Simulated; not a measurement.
## Ca2I: geometry relaxation (part 1 of 2)

Ca2I (Fd-3m, 6 atoms in the cell), computed with DFT PBE, scalar-relativistic, plane waves, PAW, no spin polarisation.

The structure was made by swapping elements on the sites of another compound; it need not be a known phase. It belongs to a series of runs on one base structure; here: cubic Laves (C15) type (Fd-3m, No. 227).

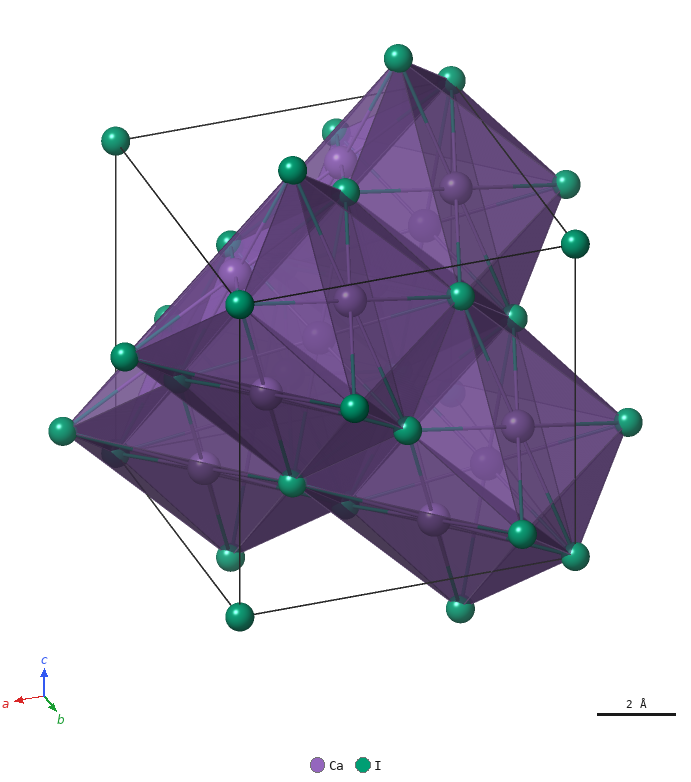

Fig. 1: The starting structure (polyhedral view of the cell 4 times as large as that of the calculation, set on its symmetry axes, seen at an oblique angle; polyhedra are completed across the faces of the cell).

Input file:
```yaml
crystal:
  lattice:
    - [0.0, 4.6383824954, 4.6383824954]
    - [4.6383824954, 0.0, 4.6383824954]
    - [4.6383824954, 4.6383824954, 0.0]
  atoms:
    - { symbol: Ca, position: [0.625, 0.625, 0.625] }
    - { symbol: Ca, position: [0.125, 0.625, 0.625] }
    - { symbol: Ca, position: [0.625, 0.625, 0.125] }
    - { symbol: Ca, position: [0.625, 0.125, 0.625] }
    - { symbol: I, position: [0.0, 0.0, 0.0] }
    - { symbol: I, position: [0.25, 0.25, 0.25] }
basis:
  ecutwfc: 420
kpoints:
  mp_grid: { grid: [4, 4, 4] }
hamiltonian:
  xc: pbe
scf:
  occupations: { method: gaussian, width: 0.1 }
  lower_state_search: "off"
output:
  forces: true
  stress: true
  eigenvalues: true
relax:
  adjacent_minimum: "off"
  f_tol: 0.04
  max_steps: 70
  cell: { stress_tol: 0.4 }
```

Launch command:
```bash
dft run input.yaml --threads 1 --pin off --max-ram 2560MiB --backend cpu --events-out ev --progress --plain --runs-dir out
```

What the program printed:
```
Engine: dft, x86_64-unknown-linux-gnu
Pseudopotentials: kind: paw
Pseudopotential: Ca, paw, valence charge 10, recommended cutoff 420 eV (normal), Ca.paw
Pseudopotential: I, paw, valence charge 17, recommended cutoff 420 eV (normal), I.paw
Functional definition: PBE
  parameter kappa = 0.804
  parameter beta = 0.06672455060314922
  exchange = pbe_x(kappa = kappa, mu = beta*pi^2/3)
  correlation = pbe_c(beta = beta)
Crystal: 6 atoms, lattice volume = 199.586 Å³
Basis set: ecut = 420 eV, 3839 PW (Γ), exchange–correlation on 90×90×90 points (8 copies of the dense FFT grid, shifted against one another)
Bands: 45, of which v1, the nominal top of the filled ones, is band 37 counted from 1 (36 counted from 0)
Symmetry: 48 space group operations
Space group: Fd-3m (ITA 227), of the structure as read, at distance tolerance 5.8e-5 Å
k-points: 8 of 64
Non-local potential: Ca, projectors of the file, l = 0: 3, l = 1: 2, l = 2: 2
Non-local potential: I, projectors of the file, l = 0: 2, l = 1: 2, l = 2: 2, l = 3: 2
PAW form: soft (Blöchl's): semilocal exchange-correlation on the pseudo side does not see the compensation charge
PAW one-centre angular grid: Ca, 110 points (default); XC on 64 Gauss nodes
PAW one-centre angular grid: I, 590 points (default); XC on 64 Gauss nodes
Initial density: superposition of atomic densities (neutral atoms: chi_scale 0, normalization atom), corrected by the library's trained network
Initial wavefunctions: pseudopotential atomic-orbital guess
Functional: x = pbe(κ = 0.804, μ = 0.2195149727645171), c = pbe(β = 0.06672455060314922)
SCF iter   1: F=—  HF=-22293.893196 eV  |F-HF|=—  |Δ(HF+E_count)|=         —  Δρ=2.86e-3  dr2=1.58e-2  ethr=1.77e-3  ⟨swp⟩=11.8  Hψ=1970  notcnv=0
preconditioner: auto → Kerker (q_TF=auto, 2.312 Å⁻¹)  [metal: Δε(μ)=0.126 eV  Ē_g=4.380 eV  σ=0.100 eV  W_gap=0.50  n_scr=50 (ndim 8)  ℏωp=11.2 eV  f_vac=0.000  D(μ)=6.38/eV (n_scr^D=58)]
SCF iter   2: F=—  HF=-22293.895993 eV  |F-HF|=—  |Δ(HF+E_count)|=   2.80e-3  Δρ=1.84e-3  dr2=1.05e-2  ethr=2.13e-5  ⟨swp⟩=2.2  Hψ=497  notcnv=0
SCF iter   3: F=—  HF=-22293.896451 eV  |F-HF|=—  |Δ(HF+E_count)|=   4.58e-4  Δρ=4.35e-4  dr2=5.32e-4  ethr=1.42e-5  ⟨swp⟩=2.0  Hψ=423  notcnv=0
SCF iter   4: F=—  HF=-22293.896372 eV  |F-HF|=—  |Δ(HF+E_count)|=   7.86e-5  Δρ=2.26e-4  dr2=1.09e-4  ethr=7.18e-7  ⟨swp⟩=2.0  Hψ=644  notcnv=0
SCF iter   5: F=—  HF=-22293.896413 eV  |F-HF|=—  |Δ(HF+E_count)|=   4.06e-5  Δρ=5.03e-5  dr2=1.10e-5  ethr=1.48e-7  ⟨swp⟩=2.0  Hψ=371  notcnv=0
SCF iter   6: F=—  HF=-22293.896528 eV  |F-HF|=—  |Δ(HF+E_count)|=   1.15e-4  Δρ=1.28e-5  dr2=3.95e-7  ethr=1.49e-8  ⟨swp⟩=2.0  Hψ=441  notcnv=0
SCF iter   7: F=-22293.896528 eV  HF=-22293.896528 eV  |F-HF|=4.46e-9  |Δ(HF+E_count)|=   2.95e-7  Δρ=3.01e-6  dr2=3.30e-8  ethr=1.35e-10  ⟨swp⟩=13.0  Hψ=1793  notcnv=0
SCF 1 converged in 7 iterations: F = -22293.896528 eV  dr2 = 3.30e-8
  greatest PAW one-centre occupation: 0.999 electrons in one spin orbital (limit 2), on the I atom at site 5 (counted from 0), in its partial waves of l = 2
relax step   1: F+E_penalty+E_count = -22293.89652838 eV  Δ(F+E_penalty+E_count) = +0.000e0 eV  max|allowed force component| = 2.698e-18 eV/Å  Δτ_max = 0.0000 Å  P = +4.862 GPa  Ω = 199.586 Å³  (7 SCF iters, dr2 threshold 1.00e-7 eV, accepted)
Crystal: 6 atoms, lattice volume = 226.998 Å³
Basis set: ecut = 420 eV, 4477 PW (Γ), exchange–correlation on 90×90×90 points (8 copies of the dense FFT grid, shifted against one another)
Initial density: handed on by an earlier stage of this run
Initial wavefunctions: those handed on with the density
SCF iter   1: F=—  HF=-22295.127326 eV  |F-HF|=—  |Δ(HF+E_count)|=         —  Δρ=1.36e-2  dr2=2.30e0  ethr=3.10e-3  ⟨swp⟩=9.2  Hψ=1650  notcnv=0
preconditioner: auto → Resta (q_TF=auto, 2.263 Å⁻¹)  ε∞=6.1  [insulator: Δε(μ)=0.162 eV  Ē_g=4.625 eV  σ=0.100 eV  W_gap=0.57  n_scr=58 (ndim 8)  ℏωp=10.5 eV  f_vac=0.000  D(μ)=4.61/eV (n_scr^D=26)  ε∞_Penn≈6.1]
SCF iter   2: F=—  HF=-22294.592238 eV  |F-HF|=—  |Δ(HF+E_count)|=   5.35e-1  Δρ=6.02e-3  dr2=5.22e-1  ethr=3.10e-3  ⟨swp⟩=3.0  Hψ=503  notcnv=0  defer=12
preconditioner: auto → Kerker (q_TF=auto, 2.263 Å⁻¹)  [metal: Δε(μ)=0.050 eV  Ē_g=4.289 eV  σ=0.100 eV  W_gap=0.27  n_scr=58 (ndim 8)  ℏωp=10.5 eV  f_vac=0.000  D(μ)=5.61/eV (n_scr^D=26)]
SCF iter   3: F=—  HF=-22294.451409 eV  |F-HF|=—  |Δ(HF+E_count)|=   1.41e-1  Δρ=2.18e-3  dr2=1.69e-2  ethr=7.05e-4  ⟨swp⟩=3.6  Hψ=521  notcnv=0  defer=12
SCF iter   4: F=—  HF=-22294.450393 eV  |F-HF|=—  |Δ(HF+E_count)|=   1.02e-3  Δρ=8.78e-4  dr2=4.04e-3  ethr=2.28e-5  ⟨swp⟩=1.8  Hψ=434  notcnv=0  defer=12
SCF iter   5: F=—  HF=-22294.450034 eV  |F-HF|=—  |Δ(HF+E_count)|=   3.58e-4  Δρ=2.19e-4  dr2=2.29e-4  ethr=5.47e-6  ⟨swp⟩=2.8  Hψ=566  notcnv=0  defer=12
SCF iter   6: F=—  HF=-22294.450227 eV  |F-HF|=—  |Δ(HF+E_count)|=   1.92e-4  Δρ=7.52e-5  dr2=1.99e-5  ethr=3.10e-7  ⟨swp⟩=2.2  Hψ=536  notcnv=0  defer=12
SCF iter   7: F=—  HF=-22294.450240 eV  |F-HF|=—  |Δ(HF+E_count)|=   1.30e-5  Δρ=1.55e-5  dr2=8.49e-7  ethr=2.69e-8  ⟨swp⟩=2.1  Hψ=487  notcnv=0  defer=12
SCF iter   8: F=-22294.450241 eV  HF=-22294.450241 eV  |F-HF|=3.64e-8  |Δ(HF+E_count)|=   6.94e-7  Δρ=4.43e-6  dr2=5.93e-8  ethr=8.11e-10  ⟨swp⟩=14.4  Hψ=1808  notcnv=0
SCF 2 converged in 8 iterations: F = -22294.450241 eV  dr2 = 5.93e-8
relax step   2: F+E_penalty+E_count = -22294.45024067 eV  Δ(F+E_penalty+E_count) = -5.537e-1 eV  max|allowed force component| = 1.166e-17 eV/Å  Δτ_max = 0.0000 Å  P = +1.874 GPa  Ω = 226.998 Å³  energy of the carried Pulay correction = -1.878e-3 eV  (8 SCF iters, dr2 threshold 6.00e-7 eV, accepted)
Crystal: 6 atoms, lattice volume = 248.347 Å³
Basis set: ecut = 420 eV, 4909 PW (Γ), exchange–correlation on 90×90×90 points (8 copies of the dense FFT grid, shifted against one another)
iter 1 solved again at ethr=1.36e-3 eV; its pass at ethr=3.10e-3 eV (dr2=1.01e0 eV) is discarded
SCF iter   1: F=—  HF=-22294.892963 eV  |F-HF|=—  |Δ(HF+E_count)|=         —  Δρ=8.60e-3  dr2=1.02e0  ethr=1.36e-3  ⟨swp⟩=1.0  Hψ=1748  notcnv=0
preconditioner: auto → Resta (q_TF=auto, 2.230 Å⁻¹)  ε∞=6.6  [insulator: Δε(μ)=0.164 eV  Ē_g=4.215 eV  σ=0.100 eV  W_gap=0.58  n_scr=58 (ndim 8)  ℏωp=10.0 eV  f_vac=0.000  D(μ)=5.00/eV (n_scr^D=26)  ε∞_Penn≈6.6]
SCF iter   2: F=—  HF=-22294.661407 eV  |F-HF|=—  |Δ(HF+E_count)|=   2.32e-1  Δρ=3.81e-3  dr2=2.40e-1  ethr=1.36e-3  ⟨swp⟩=3.5  Hψ=533  notcnv=0
preconditioner: auto → Kerker (q_TF=auto, 2.230 Å⁻¹)  [metal: Δε(μ)=0.108 eV  Ē_g=3.990 eV  σ=0.100 eV  W_gap=0.48  n_scr=58 (ndim 8)  ℏωp=10.0 eV  f_vac=0.000  D(μ)=5.63/eV (n_scr^D=26)]
SCF iter   3: F=—  HF=-22294.592136 eV  |F-HF|=—  |Δ(HF+E_count)|=   6.93e-2  Δρ=1.33e-3  dr2=1.04e-2  ethr=3.24e-4  ⟨swp⟩=2.9  Hψ=526  notcnv=0  defer=11
SCF iter   4: F=—  HF=-22294.591208 eV  |F-HF|=—  |Δ(HF+E_count)|=   9.28e-4  Δρ=6.95e-4  dr2=2.27e-3  ethr=1.40e-5  ⟨swp⟩=2.0  Hψ=458  notcnv=0  defer=11
SCF iter   5: F=—  HF=-22294.590989 eV  |F-HF|=—  |Δ(HF+E_count)|=   2.20e-4  Δρ=1.65e-4  dr2=1.88e-4  ethr=3.07e-6  ⟨swp⟩=2.0  Hψ=646  notcnv=0  defer=11
SCF iter   6: F=—  HF=-22294.591157 eV  |F-HF|=—  |Δ(HF+E_count)|=   1.68e-4  Δρ=5.99e-5  dr2=1.41e-5  ethr=2.54e-7  ⟨swp⟩=2.0  Hψ=451  notcnv=0  defer=11
SCF iter   7: F=—  HF=-22294.591168 eV  |F-HF|=—  |Δ(HF+E_count)|=   1.06e-5  Δρ=1.30e-5  dr2=6.09e-7  ethr=1.91e-8  ⟨swp⟩=2.0  Hψ=441  notcnv=0  defer=11
SCF iter   8: F=-22294.591168 eV  HF=-22294.591168 eV  |F-HF|=4.15e-8  |Δ(HF+E_count)|=   4.84e-7  Δρ=4.16e-6  dr2=5.14e-8  ethr=8.11e-10  ⟨swp⟩=12.8  Hψ=1775  notcnv=0
SCF 3 converged in 8 iterations: F = -22294.591168 eV  dr2 = 5.14e-8
relax step   3: F+E_penalty+E_count = -22294.59116806 eV  Δ(F+E_penalty+E_count) = -1.409e-1 eV  max|allowed force component| = 1.301e-17 eV/Å  Δτ_max = 0.0000 Å  P = +0.347 GPa  Ω = 248.347 Å³  energy of the carried Pulay correction = -3.183e-3 eV  (8 SCF iters, dr2 threshold 6.00e-7 eV, accepted)
Basis set: ecut = 420 eV, 4909 PW (Γ), exchange–correlation on 96×96×96 points (8 copies of the dense FFT grid, shifted against one another)
Initial wavefunctions: pseudopotential atomic-orbital guess (no wavefunctions were taken with the density)
iter 1 solved again at ethr=6.17e-7 eV; its pass at ethr=3.10e-3 eV (dr2=4.57e-4 eV) is discarded
SCF iter   1: F=—  HF=-22294.545101 eV  |F-HF|=—  |Δ(HF+E_count)|=         —  Δρ=1.24e-3  dr2=1.59e-4  ethr=6.17e-7  ⟨swp⟩=4.6  Hψ=2868  notcnv=0
preconditioner: auto → Kerker (q_TF=auto, 2.230 Å⁻¹)  [metal: Δε(μ)=0.059 eV  Ē_g=3.794 eV  σ=0.100 eV  W_gap=0.30  n_scr=58 (ndim 8)  ℏωp=10.0 eV  f_vac=0.000  D(μ)=6.47/eV (n_scr^D=50)]
SCF iter   2: F=—  HF=-22294.582471 eV  |F-HF|=—  |Δ(HF+E_count)|=   3.74e-2  Δρ=6.27e-4  dr2=2.36e-5  ethr=2.14e-7  ⟨swp⟩=2.0  Hψ=453  notcnv=0
SCF iter   3: F=—  HF=-22294.594971 eV  |F-HF|=—  |Δ(HF+E_count)|=   1.25e-2  Δρ=1.23e-4  dr2=3.55e-6  ethr=3.19e-8  ⟨swp⟩=2.2  Hψ=457  notcnv=0
SCF iter   4: F=—  HF=-22294.595299 eV  |F-HF|=—  |Δ(HF+E_count)|=   3.27e-4  Δρ=1.82e-5  dr2=9.04e-7  ethr=4.80e-9  ⟨swp⟩=2.0  Hψ=437  notcnv=0
SCF iter   5: F=—  HF=-22294.595305 eV  |F-HF|=—  |Δ(HF+E_count)|=   6.78e-6  Δρ=5.47e-6  dr2=2.38e-7  ethr=1.22e-9  ⟨swp⟩=2.0  Hψ=427  notcnv=0
SCF iter   6: F=—  HF=-22294.595305 eV  |F-HF|=—  |Δ(HF+E_count)|=   2.99e-8  Δρ=1.47e-6  dr2=1.85e-8  ethr=3.21e-10  ⟨swp⟩=2.0  Hψ=450  notcnv=0
SCF iter   7: F=-22294.595305 eV  HF=-22294.595305 eV  |F-HF|=8.00e-10  |Δ(HF+E_count)|=   2.23e-9  Δρ=7.43e-7  dr2=3.39e-9  ethr=5.19e-12  ⟨swp⟩=9.1  Hψ=1639  notcnv=0
SCF 4 converged in 7 iterations: F = -22294.595305 eV  dr2 = 3.39e-9
relax step   4: F+E_penalty+E_count = -22294.59530533 eV  Δ(F+E_penalty+E_count) = -4.137e-3 eV  max|allowed force component| = 1.340e-17 eV/Å  Δτ_max = 0.0000 Å  P = +0.372 GPa  Ω = 248.347 Å³  stress off target by 3.72e-1 GPa  SCF on the basis re-selected at this cell (its energy is not comparable with the rows above)  (7 SCF iters)
```

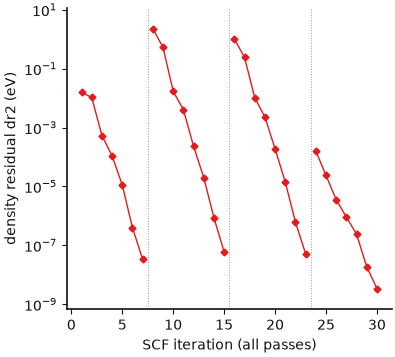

Fig. 2: Convergence of the self-consistent field: density residual dr2 against the SCF iteration. The dotted lines part the SCF passes of the relaxation: geometry steps, rejected trials and re-solves on a re-selected basis. The passes take 7, 8, 8 and 7 iterations.

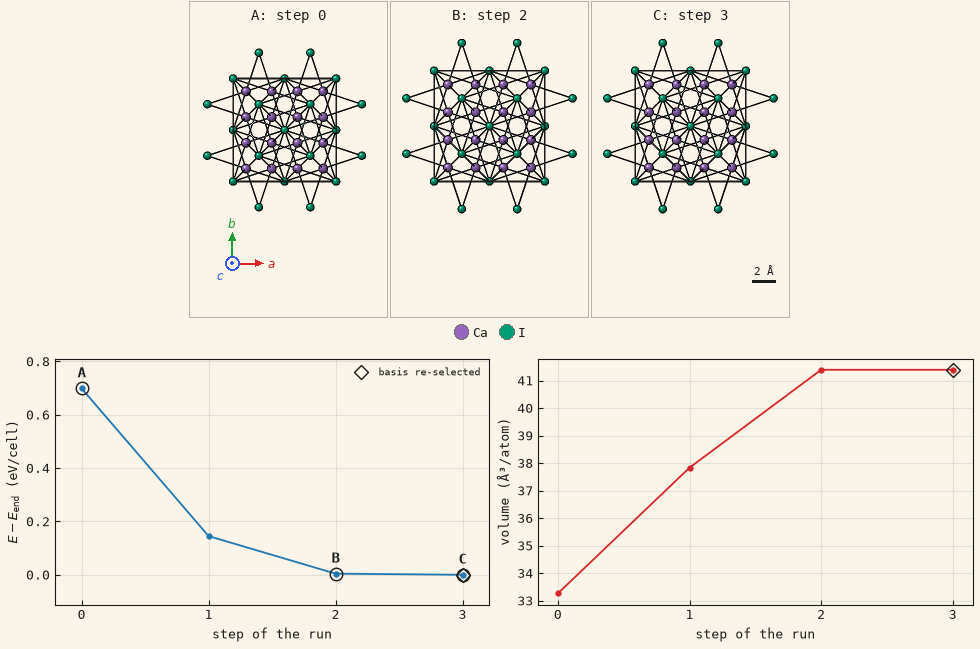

Fig. 3: Frames of the relaxation (ball-and-stick view of the cell 4 times as large as that of the calculation, set on its symmetry axes, with bonded neighbours outside it, along the c axis) above the curves, on which the letters mark them (the first geometry is step 0 here and step 1 in the log).

The PBE cell relaxation behind this (6 atoms in its input) took 26 s (wall time) on one thread of Intel Xeon Platinum 8259CL (Skylake/Cascade Lake), with a peak memory of 0.54 GiB. The host was shared, and the program was a development build.
